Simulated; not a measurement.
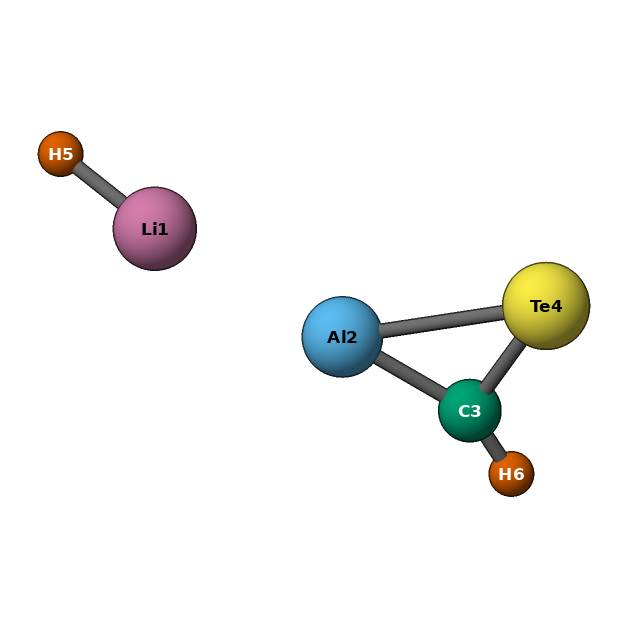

The questions are on Mulliken charges. The geometry was computed by an optimisation with PBE0-D4/def2-TZVP. No frequency run is at hand to confirm it as a minimum. Properties computed with RKS PBE0-D4/def2-TZVP, core potentials on Te.

**Which atom carries the highest charge (most positive or least negative)?**

Li1 (0.38 e).

**And the lowest?**

C3, H5 (−0.33 e).

List the Mulliken charges.

```json
{"atom": "Li1", "value (e)": "0.38"}
{"atom": "Al2", "value (e)": "−0.06"}
{"atom": "C3", "value (e)": "−0.33"}
{"atom": "Te4", "value (e)": "0.17"}
{"atom": "H5", "value (e)": "−0.33"}
{"atom": "H6", "value (e)": "0.17"}
```

Mulliken values depend strongly on the basis set and can even reverse the polarity of a bond.

Time and hardware: the PBE0-D4/def2-TZVP run behind this (6 atoms in its input) took 96 s of wall time on 2 threads of Arm Neoverse N1. The host was shared, so the time is rough. The program was a development build.
